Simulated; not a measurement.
# YbO (CsCl type): how the settings move a single-point run

Question: which choices in the input matter for YbO (CsCl type)?

Program: an electronic-structure code. Level of theory: reference: DFT PBE, scalar-relativistic, plane waves, PAW. These are calculated values, not measurements.

1 further run of the same task is left out (it didn't finish).

## 1. The system as given

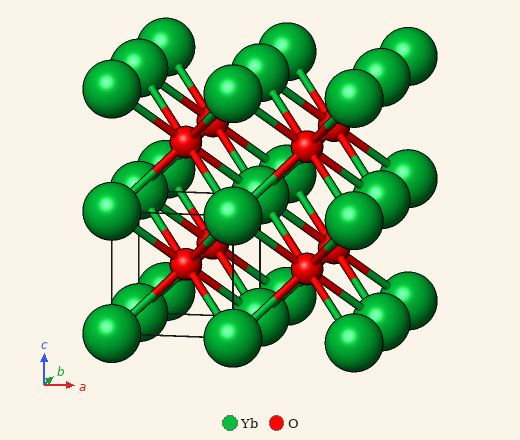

The starting structure, seen slightly off an axis (ytterbium green, oxygen red). 2×2×2 cells are drawn. Atoms on the faces are drawn again on the opposite ones.

As a file:

```
CELL_PARAMETERS angstrom
2.97507 0.00000 0.00000
0.00000 2.97507 0.00000
0.00000 0.00000 2.97507
ATOMIC_POSITIONS crystal
Yb 0.00000 0.00000 0.00000
O 0.50000 0.50000 0.50000
```

## 2. The reference run

The input, input.yaml:

```yaml
crystal:
  lattice:
    - [2.9750668702, 0.0, 0.0]
    - [0.0, 2.9750668702, 0.0]
    - [0.0, 0.0, 2.9750668702]
  atoms:
    - { symbol: Yb, position: [0.0, 0.0, 0.0] }
    - { symbol: O, position: [0.5, 0.5, 0.5] }
basis:
  ecutwfc: 420
  ecutrho_ratio: 4
kpoints:
  mp_grid: { grid: [12, 12, 12] }
hamiltonian:
  xc: pbe
scf:
  occupations: { method: gaussian, width: 0.05 }
output:
  forces: true
  stress: true
  eigenvalues: true
```

Command:

```sh
> dft run input.yaml --threads 2 --pin off --max-ram 2662MiB --backend cpu --events-out ev --progress --plain --runs-dir out
```

The main lines of its log:

```text
[...]
Basis set: ecut = 420 eV, 485 PW (Γ), exchange–correlation on 40×40×40 points (8 copies of the dense FFT grid, shifted against one another)
[...]
k-points: 84 of 1728
[...]
SCF iter   1: F=—  HF=-14364.427751 eV  |F-HF|=—  |Δ(HF+E_count)|=         —  Δρ=1.22e-2  dr2=2.47e-2  ethr=1.77e-3  ⟨swp⟩=5.9  Hψ=8679  notcnv=0
preconditioner: auto → none  [metal: Δε(μ)=0.026 eV  Ē_g=11.942 eV  σ=0.050 eV  W_gap=0.29  n_scr=6 (ndim 8)  ℏωp=38.3 eV  f_vac=0.000  D(μ)=0.51/eV (n_scr^D=0)  sad-step TF]
SCF iter   2: F=—  HF=-14364.417591 eV  |F-HF|=—  |Δ(HF+E_count)|=   1.02e-2  Δρ=4.44e-3  dr2=3.34e-3  ethr=8.23e-5  ⟨swp⟩=2.1  Hψ=3726  notcnv=0
[...]
SCF iter   6: F=—  HF=-14364.416078 eV  |F-HF|=—  |Δ(HF+E_count)|=   1.70e-7  Δρ=2.73e-5  dr2=1.50e-7  ethr=3.51e-9  ⟨swp⟩=2.2  Hψ=2204  notcnv=0
SCF iter   7: F=-14364.416078 eV  HF=-14364.416078 eV  |F-HF|=7.09e-9  |Δ(HF+E_count)|=   3.83e-8  Δρ=7.99e-6  dr2=1.20e-8  ethr=3.33e-10  ⟨swp⟩=7.4  Hψ=8737  notcnv=0
[...]
SCF converged after 7 iterations
Free energy (F): -14364.416078 eV
[...]
E sigma→0 (E₀):  -14364.415662 eV
[...]
Fermi energy:    18.380995 eV
[...]
  P = ⅓ Tr σ = -0.0077 GPa (-0.077 kbar)
[...]
```

Wall time 1.9 s (2 threads of Arm Neoverse V1, shared host); peak memory 0.32 GiB.

## 3. Variant: mp_grid.shift [0.5, 0.5, 0.5], dr2_threshold 1.0e-05

Edit input.yaml of step 2 so:

```diff
@@ -12,3 +12,3 @@
 kpoints:
-  mp_grid: { grid: [12, 12, 12] }
+  mp_grid: { grid: [12, 12, 12], shift: [0.5, 0.5, 0.5] }
 hamiltonian:
@@ -17,2 +17,3 @@
   occupations: { method: gaussian, width: 0.05 }
+  convergence: { dr2_threshold: 1.0e-05 }
 output:
@@ -20,2 +21 @@
   stress: true
-  eigenvalues: true
```

Command:

```sh
> dft run input.yaml --threads 2 --pin off --max-ram 2662MiB --backend cpu --events-out ev --progress --plain --runs-dir out
```

What it wrote:

```text
Warning: scf.convergence.dr2_threshold = 1e-5 eV is looser than this run's default, which is 1e-7 eV or tighter. The error in the forces grows as the threshold's square root, so leave the key out unless less accurate forces are enough
Warning: output.stress: scf.convergence.dr2_threshold = 1e-5 eV is looser than the 2e-10 eV advised for a printed stress (1e-10 eV for each atom of the cell: 2). What an SCF threshold leaves in a stress goes as its square root, and in the free energy as the threshold itself, and one threshold admits the most on a small cell: of the crystals measured, under no hybrid functional and no lock of the moments, on runs that ended without the residual-converged pass, on stresses that held no estimate of that error, the worst erred by over 100 MPa in a component at 1e-7 eV an atom and by under 5 at 1e-10. Set scf.convergence.dr2_threshold to 2e-10 eV or tighter. The threshold is an SCF's pass mark: one that does not reach it within its budget of iterations ends unconverged, or closes short of it on a stop that the run arms, and scf.convergence.dr2_threshold's page says what that costs each kind of run
Warning: RAYON_NUM_THREADS=2 ignored (pool sized by the plan → 2); use --threads N
Engine: dft, aarch64-unknown-linux-gnu
Pseudopotentials: kind: paw
Pseudopotential: Yb, paw, valence charge 24, recommended cutoff 420 eV (normal), Yb.paw
Pseudopotential: O, paw, valence charge 6, recommended cutoff 420 eV (normal), O.paw
Functional definition: PBE
  parameter kappa = 0.804
  parameter beta = 0.06672455060314922
  exchange = pbe_x(kappa = kappa, mu = beta*pi^2/3)
  correlation = pbe_c(beta = beta)
Crystal: 2 atoms, lattice volume = 26.332 Å³
Basis set: ecut = 420 eV, 485 PW (Γ), exchange–correlation on 40×40×40 points (8 copies of the dense FFT grid, shifted against one another)
Bands: 19, of which v1, the nominal top of the filled ones, is band 15 counted from 1 (14 counted from 0)
Symmetry: 48 space group operations
Space group: Pm-3m (ITA 221), of the structure as read, at distance tolerance 3.0e-5 Å
k-points: 56 of 1728
Non-local potential: Yb, projectors of the file, l = 0: 3, l = 1: 2, l = 2: 2, l = 3: 3
Non-local potential: O, projectors of the file, l = 0: 2, l = 1: 2, l = 2: 1
PAW form: soft (Blöchl's): semilocal exchange-correlation on the pseudo side does not see the compensation charge
PAW one-centre angular grid: Yb, 590 points (default); XC on 64 Gauss nodes
PAW one-centre angular grid: O, 110 points (default); XC on 64 Gauss nodes
Initial density: superposition of atomic densities (neutral atoms: chi_scale 0, normalization atom), corrected by the library's trained network
Initial wavefunctions: pseudopotential atomic-orbital guess
Functional: x = pbe(κ = 0.804, μ = 0.2195149727645171), c = pbe(β = 0.06672455060314922)
SCF iter   1: F=—  HF=-14364.426973 eV  |F-HF|=—  |Δ(HF+E_count)|=         —  Δρ=1.26e-2  dr2=2.62e-2  ethr=1.77e-3  ⟨swp⟩=5.6  Hψ=5873  notcnv=0
preconditioner: auto → none  [insulator: Δε(μ)=0.109 eV  Ē_g=11.941 eV  σ=0.050 eV  W_gap=0.87  n_scr=6 (ndim 8)  ℏωp=38.3 eV  f_vac=0.000  D(μ)=0.17/eV (n_scr^D=0)  ε∞_Penn≈11.3]
SCF iter   2: F=—  HF=-14364.416507 eV  |F-HF|=—  |Δ(HF+E_count)|=   1.05e-2  Δρ=3.26e-3  dr2=1.97e-3  ethr=8.74e-5  ⟨swp⟩=2.0  Hψ=2471  notcnv=0
SCF iter   3: F=—  HF=-14364.415363 eV  |F-HF|=—  |Δ(HF+E_count)|=   1.14e-3  Δρ=1.20e-3  dr2=2.72e-4  ethr=6.56e-6  ⟨swp⟩=2.7  Hψ=1740  notcnv=0
SCF iter   4: F=—  HF=-14364.415198 eV  |F-HF|=—  |Δ(HF+E_count)|=   1.66e-4  Δρ=7.79e-5  dr2=6.85e-7  ethr=9.06e-7  ⟨swp⟩=2.4  Hψ=1759  notcnv=0
iter 5 did not close the SCF: its close was put off for the readings that it lacked (scf_convergence_deferred on its scf_iter line)
SCF iter   5: F=-14364.415197 eV  HF=-14364.415198 eV  |F-HF|=9.60e-8  |Δ(HF+E_count)|=   3.81e-9  Δρ=2.37e-5  dr2=1.12e-7  ethr=2.28e-9  ⟨swp⟩=3.3  Hψ=2454  notcnv=0
SCF iter   6: F=-14364.415198 eV  HF=-14364.415198 eV  |F-HF|=8.96e-9  |Δ(HF+E_count)|=   3.36e-8  Δρ=4.96e-6  dr2=2.74e-9  ethr=3.74e-10  ⟨swp⟩=2.8  Hψ=4341  notcnv=0
SCF 1 converged in 6 iterations: F = -14364.415198 eV  dr2 = 2.74e-9
SCF converged after 6 iterations
Free energy (F): -14364.415198 eV
Harris-Foulkes:  -14364.415198 eV  (|F-HF|=8.96e-9)
Internal energy: -14364.414254 eV  (E = F + TS)
E sigma→0 (E₀):  -14364.414726 eV
Entropy (-TS):   -0.000944 eV (-0.472 meV/atom)
Fermi energy:    18.398758 eV
--- Per-component energies (eV) ---
  E_band       = 229.733959
  E_kinetic    = 533.485068
  E_local      = -5287.476789  (includes V_loc(G=0)·N_el)
  E_nonlocal   = 601.751117
  E_hartree    = 2302.689444
  E_xc         = -239.606569
  E_vxc        = -300.964918  (∫ρ·V_xc dr)
  E_paw        = -7514.084153  (= ΣΔE_a)
  E_vpaw       = 77.555925  (= ΣTr[D̂ρ^β])
  E_aug_tail   = 0.002392  (compensation charges beyond the density's cutoff)
  E_ewald      = -4761.174763
  E_smearing   = -0.000944  (= −TS)
  E_closure    = -0.000000  (closes the sum)
  Σ components = -14364.415198   (vs F -14364.415198, Δ=0.00e0)
--- Forces (eV/Å), atoms counted from 1 ---
  atom   1  Yb    -0.00000000     0.00000000    -0.00000000
  atom   2  O      0.00000000    -0.00000000     0.00000000
  max |Σ_I F_I| component: 1.53e-29 eV/Å
--- Stress (GPa, compression-positive) ---
        0.020486      -0.000000       0.000000
        0.000000       0.020486       0.000000
        0.000000       0.000000       0.020486
  P = ⅓ Tr σ = 0.0205 GPa (0.205 kbar)
```

It took 1.4 s on 2 threads of Arm Neoverse V1, shared host; peak memory 0.29 GiB.

Changing the k-point mesh and convergence setting moves the energy by +0.4 meV/atom, and the mesh shows a spacing of 0.03 eV at the Fermi level, which on a coarse mesh need not be a gap. Sampling errors of the energy have no fixed sign. A gap read on a mesh depends on which points the mesh holds, and a coarse mesh shifts the density too.

## 4. Variant: chi_scale 0.1

Edit input.yaml of step 2 so:

```diff
@@ -17,2 +17,3 @@
   occupations: { method: gaussian, width: 0.05 }
+  initial_density: { chi_scale: 0.1 }
 output:
@@ -20,2 +21 @@
   stress: true
-  eigenvalues: true
```

Command:

```sh
> dft run input.yaml --threads 2 --pin off --max-ram 2662MiB --backend cpu --events-out ev --progress --plain --runs-dir out
```

What it wrote:

```text
Warning: RAYON_NUM_THREADS=2 ignored (pool sized by the plan → 2); use --threads N
Engine: dft, aarch64-unknown-linux-gnu
Pseudopotentials: kind: paw
Pseudopotential: Yb, paw, valence charge 24, recommended cutoff 420 eV (normal), Yb.paw
Pseudopotential: O, paw, valence charge 6, recommended cutoff 420 eV (normal), O.paw
Functional definition: PBE
  parameter kappa = 0.804
  parameter beta = 0.06672455060314922
  exchange = pbe_x(kappa = kappa, mu = beta*pi^2/3)
  correlation = pbe_c(beta = beta)
Crystal: 2 atoms, lattice volume = 26.332 Å³
Basis set: ecut = 420 eV, 485 PW (Γ), exchange–correlation on 40×40×40 points (8 copies of the dense FFT grid, shifted against one another)
Bands: 19, of which v1, the nominal top of the filled ones, is band 15 counted from 1 (14 counted from 0)
Symmetry: 48 space group operations
Space group: Pm-3m (ITA 221), of the structure as read, at distance tolerance 3.0e-5 Å
k-points: 84 of 1728
Non-local potential: Yb, projectors of the file, l = 0: 3, l = 1: 2, l = 2: 2, l = 3: 3
Non-local potential: O, projectors of the file, l = 0: 2, l = 1: 2, l = 2: 1
PAW form: soft (Blöchl's): semilocal exchange-correlation on the pseudo side does not see the compensation charge
PAW one-centre angular grid: Yb, 590 points (default); XC on 64 Gauss nodes
PAW one-centre angular grid: O, 110 points (default); XC on 64 Gauss nodes
Initial density: superposition of atomic densities (chi_scale 0.1, normalization cell)
Initial wavefunctions: pseudopotential atomic-orbital guess
Functional: x = pbe(κ = 0.804, μ = 0.2195149727645171), c = pbe(β = 0.06672455060314922)
SCF iter   1: F=—  HF=-14365.597432 eV  |F-HF|=—  |Δ(HF+E_count)|=         —  Δρ=1.23e-1  dr2=4.79e0  ethr=3.10e-3  ⟨swp⟩=5.5  Hψ=8402  notcnv=0
preconditioner: auto → none  [insulator: Δε(μ)=0.057 eV  Ē_g=11.989 eV  σ=0.050 eV  W_gap=0.58  n_scr=6 (ndim 8)  ℏωp=38.3 eV  f_vac=0.000  D(μ)=2.55/eV (n_scr^D=26)  ε∞_Penn≈11.2]
SCF iter   2: F=—  HF=-14364.451539 eV  |F-HF|=—  |Δ(HF+E_count)|=    1.15e0  Δρ=3.05e-2  dr2=2.29e-1  ethr=3.10e-3  ⟨swp⟩=3.1  Hψ=3822  notcnv=0
SCF iter   3: F=—  HF=-14364.422036 eV  |F-HF|=—  |Δ(HF+E_count)|=   2.95e-2  Δρ=1.28e-2  dr2=3.78e-2  ethr=7.64e-4  ⟨swp⟩=2.4  Hψ=3273  notcnv=0  defer=1
SCF iter   4: F=—  HF=-14364.416177 eV  |F-HF|=—  |Δ(HF+E_count)|=   5.86e-3  Δρ=1.55e-3  dr2=3.50e-4  ethr=1.26e-4  ⟨swp⟩=2.8  Hψ=3039  notcnv=0
SCF iter   5: F=—  HF=-14364.416141 eV  |F-HF|=—  |Δ(HF+E_count)|=   3.55e-5  Δρ=2.88e-4  dr2=1.15e-5  ethr=1.17e-6  ⟨swp⟩=2.2  Hψ=3506  notcnv=0
SCF iter   6: F=—  HF=-14364.416079 eV  |F-HF|=—  |Δ(HF+E_count)|=   6.26e-5  Δρ=1.49e-4  dr2=3.95e-6  ethr=3.83e-8  ⟨swp⟩=2.2  Hψ=2940  notcnv=0
SCF iter   7: F=—  HF=-14364.416078 eV  |F-HF|=—  |Δ(HF+E_count)|=   5.80e-7  Δρ=5.89e-5  dr2=6.21e-7  ethr=1.32e-8  ⟨swp⟩=2.1  Hψ=2273  notcnv=0
SCF iter   8: F=-14364.416078 eV  HF=-14364.416078 eV  |F-HF|=2.28e-9  |Δ(HF+E_count)|=   9.99e-8  Δρ=2.60e-6  dr2=1.66e-9  ethr=3.33e-10  ⟨swp⟩=6.1  Hψ=7882  notcnv=0
SCF 1 converged in 8 iterations: F = -14364.416078 eV  dr2 = 1.66e-9
SCF converged after 8 iterations
Free energy (F): -14364.416078 eV
Harris-Foulkes:  -14364.416078 eV  (|F-HF|=2.28e-9)
Internal energy: -14364.415246 eV  (E = F + TS)
E sigma→0 (E₀):  -14364.415662 eV
Entropy (-TS):   -0.000832 eV (-0.416 meV/atom)
Fermi energy:    18.381094 eV
--- Per-component energies (eV) ---
  E_band       = 229.710518
  E_kinetic    = 533.492630
  E_local      = -5287.441551  (includes V_loc(G=0)·N_el)
  E_nonlocal   = 601.723683
  E_hartree    = 2302.659091
  E_xc         = -239.609415
  E_vxc        = -300.968629  (∫ρ·V_xc dr)
  E_paw        = -7514.067313  (= ΣΔE_a)
  E_vpaw       = 77.583118  (= ΣTr[D̂ρ^β])
  E_aug_tail   = 0.002392  (compensation charges beyond the density's cutoff)
  E_ewald      = -4761.174763
  E_smearing   = -0.000832  (= −TS)
  E_closure    = -0.000000  (closes the sum)
  Σ components = -14364.416078   (vs F -14364.416078, Δ=0.00e0)
--- Forces (eV/Å), atoms counted from 1 ---
  atom   1  Yb    -0.00000000     0.00000000    -0.00000000
  atom   2  O      0.00000000    -0.00000000    -0.00000000
  max |Σ_I F_I| component: 2.78e-29 eV/Å
--- Stress (GPa, compression-positive) ---
       -0.008339      -0.000000       0.000000
        0.000000      -0.008339       0.000000
        0.000000      -0.000000      -0.008339
  P = ⅓ Tr σ = -0.0083 GPa (-0.083 kbar)
```

Wall time 2.1 s (2 threads of Arm Neoverse V1, shared host); peak memory 0.31 GiB.

With the changed start the energy agrees within 0.5 meV/atom. Cost: 8 SCF cycles against 7.

## 5. Variant: preconditioner local_kerker, n_extra_bands 4

Edit input.yaml of step 2 so:

```diff
@@ -17,2 +17,4 @@
   occupations: { method: gaussian, width: 0.05 }
+  mixing: { preconditioner: local_kerker }
+  n_extra_bands: 4
 output:
@@ -20,2 +22 @@
   stress: true
-  eigenvalues: true
```

Command:

```sh
> dft run input.yaml --threads 2 --pin off --max-ram 2662MiB --backend cpu --events-out ev --progress --plain --runs-dir out
```

What it wrote:

```text
Warning: RAYON_NUM_THREADS=2 ignored (pool sized by the plan → 2); use --threads N
scf.n_extra_bands = 4 over 15 filled bands (N_el = 30.0): the run solves 19 bands
Engine: dft, aarch64-unknown-linux-gnu
Pseudopotentials: kind: paw
Pseudopotential: Yb, paw, valence charge 24, recommended cutoff 420 eV (normal), Yb.paw
Pseudopotential: O, paw, valence charge 6, recommended cutoff 420 eV (normal), O.paw
Functional definition: PBE
  parameter kappa = 0.804
  parameter beta = 0.06672455060314922
  exchange = pbe_x(kappa = kappa, mu = beta*pi^2/3)
  correlation = pbe_c(beta = beta)
Crystal: 2 atoms, lattice volume = 26.332 Å³
Basis set: ecut = 420 eV, 485 PW (Γ), exchange–correlation on 40×40×40 points (8 copies of the dense FFT grid, shifted against one another)
Bands: 19, of which v1, the nominal top of the filled ones, is band 15 counted from 1 (14 counted from 0)
Symmetry: 48 space group operations
Space group: Pm-3m (ITA 221), of the structure as read, at distance tolerance 3.0e-5 Å
k-points: 84 of 1728
Non-local potential: Yb, projectors of the file, l = 0: 3, l = 1: 2, l = 2: 2, l = 3: 3
Non-local potential: O, projectors of the file, l = 0: 2, l = 1: 2, l = 2: 1
PAW form: soft (Blöchl's): semilocal exchange-correlation on the pseudo side does not see the compensation charge
PAW one-centre angular grid: Yb, 590 points (default); XC on 64 Gauss nodes
PAW one-centre angular grid: O, 110 points (default); XC on 64 Gauss nodes
Initial density: superposition of atomic densities (neutral atoms: chi_scale 0, normalization atom), corrected by the library's trained network
Initial wavefunctions: pseudopotential atomic-orbital guess
Functional: x = pbe(κ = 0.804, μ = 0.2195149727645171), c = pbe(β = 0.06672455060314922)
SCF iter   1: F=—  HF=-14364.427751 eV  |F-HF|=—  |Δ(HF+E_count)|=         —  Δρ=1.22e-2  dr2=2.47e-2  ethr=1.77e-3  ⟨swp⟩=5.9  Hψ=8679  notcnv=0
SCF iter   2: F=—  HF=-14364.439861 eV  |F-HF|=—  |Δ(HF+E_count)|=   1.21e-2  Δρ=1.93e-2  dr2=6.72e-2  ethr=8.23e-5  ⟨swp⟩=3.3  Hψ=4780  notcnv=0
SCF iter   3: F=—  HF=-14364.417321 eV  |F-HF|=—  |Δ(HF+E_count)|=   2.25e-2  Δρ=4.06e-3  dr2=2.85e-3  ethr=8.23e-5  ⟨swp⟩=3.1  Hψ=3654  notcnv=0
SCF iter   4: F=—  HF=-14364.416128 eV  |F-HF|=—  |Δ(HF+E_count)|=   1.19e-3  Δρ=7.85e-4  dr2=1.30e-4  ethr=9.49e-6  ⟨swp⟩=1.5  Hψ=2479  notcnv=0
SCF iter   5: F=—  HF=-14364.416118 eV  |F-HF|=—  |Δ(HF+E_count)|=   1.02e-5  Δρ=2.16e-4  dr2=3.22e-6  ethr=4.33e-7  ⟨swp⟩=2.3  Hψ=3022  notcnv=0
SCF iter   6: F=—  HF=-14364.416079 eV  |F-HF|=—  |Δ(HF+E_count)|=   3.83e-5  Δρ=1.96e-4  dr2=8.58e-6  ethr=1.07e-8  ⟨swp⟩=3.2  Hψ=3610  notcnv=0
SCF iter   7: F=—  HF=-14364.416078 eV  |F-HF|=—  |Δ(HF+E_count)|=   1.21e-6  Δρ=3.27e-5  dr2=2.31e-7  ethr=1.07e-8  ⟨swp⟩=2.9  Hψ=3063  notcnv=0
SCF iter   8: F=-14364.416078 eV  HF=-14364.416078 eV  |F-HF|=1.36e-8  |Δ(HF+E_count)|=   4.88e-8  Δρ=9.62e-6  dr2=1.49e-8  ethr=3.33e-10  ⟨swp⟩=6.0  Hψ=7554  notcnv=0
SCF 1 converged in 8 iterations: F = -14364.416078 eV  dr2 = 1.49e-8
SCF converged after 8 iterations
Free energy (F): -14364.416078 eV
Harris-Foulkes:  -14364.416078 eV  (|F-HF|=1.36e-8)
Internal energy: -14364.415247 eV  (E = F + TS)
E sigma→0 (E₀):  -14364.415662 eV
Entropy (-TS):   -0.000832 eV (-0.416 meV/atom)
Fermi energy:    18.380974 eV
--- Per-component energies (eV) ---
  E_band       = 229.708844
  E_kinetic    = 533.491730
  E_local      = -5287.452618  (includes V_loc(G=0)·N_el)
  E_nonlocal   = 601.722862
  E_hartree    = 2302.668651
  E_xc         = -239.609059
  E_vxc        = -300.968157  (∫ρ·V_xc dr)
  E_paw        = -7514.064440  (= ΣΔE_a)
  E_vpaw       = 77.585522  (= ΣTr[D̂ρ^β])
  E_aug_tail   = 0.002392  (compensation charges beyond the density's cutoff)
  E_ewald      = -4761.174763
  E_smearing   = -0.000832  (= −TS)
  E_closure    = 0.000000  (closes the sum)
  Σ components = -14364.416078   (vs F -14364.416078, Δ=0.00e0)
--- Forces (eV/Å), atoms counted from 1 ---
  atom   1  Yb     0.00000000    -0.00000000    -0.00000000
  atom   2  O      0.00000000    -0.00000000    -0.00000000
  max |Σ_I F_I| component: 1.37e-29 eV/Å
--- Stress (GPa, compression-positive) ---
       -0.007449       0.000000       0.000000
       -0.000000      -0.007449       0.000000
        0.000000       0.000000      -0.007449
  P = ⅓ Tr σ = -0.0074 GPa (-0.074 kbar)
```

Wall time 2 s (2 threads of Arm Neoverse V1, shared host); peak memory 0.32 GiB.

With the changed mixing the energy agrees within 0.5 meV/atom. Cost: 8 SCF cycles against 7.

[end of part 1 of 2]
